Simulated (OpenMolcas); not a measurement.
**Multiconfigurational calculation for V⁴⁺ complex**

- system: V⁴⁺ with 6 ligands (NH3; octahedron, 2.1 Å), with no charges around it.
- method: state-averaged SS-CASPT2, IPEA shift 0, imaginary shift 0.1 hartree, closed shells 3s 3p of the metal and the valence shells of the ligands correlated, active space 1 electron in the shell 3d, basis ANO-RCC-VTZP on the metal and ANO-RCC-VDZP on the ligands, DKH2 scalar Hamiltonian, spin-orbit coupling by RASSI with atomic mean-field integrals (OpenMolcas)

## The program's output (extracts)
```
--- CASPT2 ---
Orbital specifications:
      -----------------------

      Symmetry species                           1   2
                                                ag  au
      Frozen orbitals                            5   6
      Inactive orbitals                         13  15
      Active orbitals                            5   0
      Secondary orbitals                        94  95
      Deleted orbitals                           0   0
      Number of basis functions                117 116
Type of calculation                        SS-CASPT2
      Fock operator                              state-specific
      IPEA shift                                 0.00
      Real shift                                 0.00
      Imaginary shift                            0.10
      The input orbitals will be transformed to quasi-canonical
Reference energy:       -1283.9951524398
      E2 (Non-variational):      -1.6460287059
      Shift correction:          -0.0016810171
      E2 (Variational):          -1.6477097230
      Total energy:           -1285.6428621627
      Residual norm:              0.0000001672
      Reference weight:           0.68055
      Contributions to the CASPT2 correlation energy
      Active & Virtual Only:         -0.0000000005
      One Inactive Excited:          -0.0844251308
      Two Inactive Excited:          -1.5616035746
Reference energy:       -1283.9945238079
      E2 (Non-variational):      -1.6459924417
      Shift correction:          -0.0016792892
      E2 (Variational):          -1.6476717309
      Total energy:           -1285.6421955388
      Residual norm:              0.0000001626
      Reference weight:           0.68061
      Contributions to the CASPT2 correlation energy
      Active & Virtual Only:         -0.0000000005
      One Inactive Excited:          -0.0844814844
      Two Inactive Excited:          -1.5615109569
::    CASPT2 Root  1     Total energy:  -1285.64286216
::    CASPT2 Root  2     Total energy:  -1285.64219554
::    CASPT2 Root  3     Total energy:  -1285.64219063
::    CASPT2 Root  4     Total energy:  -1285.50346240
::    CASPT2 Root  5     Total energy:  -1285.50345131
```

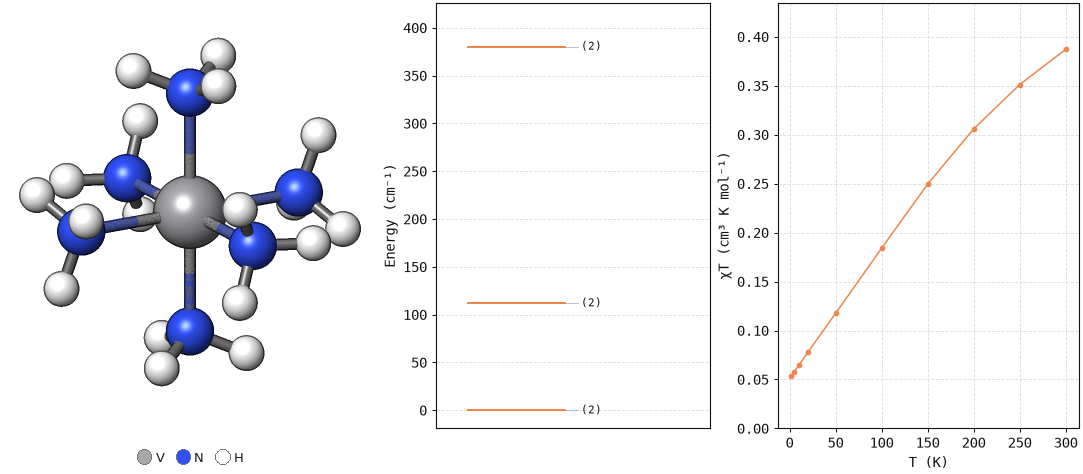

Figure 1. V⁴⁺ (3d) with 6 ligands, NH₃, at 2.1 Å (arrangement: octahedron, Ci), and its levels and susceptibility. Labels give the representation in O, Td, D4 or D3 as the site allows (double group for half-integer spin) where it could be assigned and, in brackets, the degeneracy; spin-free states, where drawn, share the zero of the spin-orbit levels. Powder susceptibility by Van Vleck's formula. The ground level is a Kramers doublet, 100 % from states of spin multiplicity 2. Its principal g values are 0.58, 0.58 and 0.98. The next level lies at 112 cm⁻¹. χT is 0.0534 cm³ K mol⁻¹ at 2 K and 0.387 at 300 K, an effective moment of 1.76 μB.

## Input file
```
&GATEWAY
Coord
25

V 0.0 0.0 0.0
N 2.100000 0.000000 0.000000
H 2.482099 0.945728 0.000000
H 2.482099 -0.472864 0.819024
H 2.482099 -0.472864 -0.819024
N 0.000000 2.100000 0.000000
H 0.000000 2.482099 0.945728
H 0.819024 2.482099 -0.472864
H -0.819024 2.482099 -0.472864
N -2.100000 0.000000 0.000000
H -2.482099 -0.945728 0.000000
H -2.482099 0.472864 -0.819024
H -2.482099 0.472864 0.819024
N 0.000000 -2.100000 0.000000
H 0.000000 -2.482099 -0.945728
H -0.819024 -2.482099 0.472864
H 0.819024 -2.482099 0.472864
N 0.000000 0.000000 2.100000
H 0.945728 0.000000 2.482099
H -0.472864 0.819024 2.482099
H -0.472864 -0.819024 2.482099
N 0.000000 0.000000 -2.100000
H -0.945728 0.000000 -2.482099
H 0.472864 -0.819024 -2.482099
H 0.472864 0.819024 -2.482099
Basis=V.ANO-RCC-VTZP,H.ANO-RCC-VDZP,N.ANO-RCC-VDZP
Group=XYZ
NoMove
AngMom=0.0 0.0 0.0
AMFI
RICD
&SEWARD
&RASSCF
FileOrb=start.orb
Symmetry=1
Spin=2
nActEl=1 0 0
Inactive=18 21
Ras2=5 0
CIRoot=5 5 1
SDav=5
CIMx=300
Iter=150 100
PrWF=0.3
OrbListing=Nothing
MaxOrb=0
LevShft=1.0
>>> COPY $Project.JobIph JOB001
&RASSI
NrOfJobIphs=1 5
1 2 3 4 5
IphNames
JOB001
EJob
SpinOrbit
DIPRint=1.0
SOCoupling=1000.0
Subsets=2
Property=9
'ANGMOM' 1 'ANGMOM' 2 'ANGMOM' 3 'MLTPL  1' 1 'MLTPL  1' 2 'MLTPL  1' 3
'AMFI' 1 'AMFI' 2 'AMFI' 3
SOProperty=3
'ANGMOM' 1 'ANGMOM' 2 'ANGMOM' 3
>>> COPY JOB001 $Project.JobIph
&CASPT2
Multistate=5 1 2 3 4 5
NoMult
Frozen=5 6
IPEA=0.0
Imaginary=0.1
MaxIter=60
WThr=0.0 0.3 0.05
PrWF=0.5
NoMix
```

The file start.orb holds starting orbitals from an earlier step. A driver script formed the levels outside the program, from RASSI's spin-orbit matrix and the CASPT2 energies (for multi-state variants, the effective Hamiltonian), averaged over the components of each term or state. The log and the time are those of the CASPT2 step.

Launched with:
```bash
OMP_NUM_THREADS=1 MOLCAS_MEM=2457 MOLCAS_PROJECT=a pymolcas a.inp > a.log  # once for each step of the input, in one work folder
```

## Summary

| quantity | value |
| --- | --- |
| outcome | converged |
| energy of the lowest spin-free term | −1285.64286 hartree |
| energy of the lowest spin-orbit level | −1285.64317 hartree |
| CASPT2 correlation energy | −1.6477 hartree |
| largest spread among components of a term | 2.4 cm⁻¹ |
| lowest reference weight | 0.681 |
| hardware | 1 thread of Arm Neoverse V1, 24 GiB of memory available, shared host |
| wall time | 63 s |
| peak memory | 0.22 GiB |

## Remarks

Caveats: covalent bonds, ligand orbitals missing from the active space; distances are set from ionic radii, not optimised.
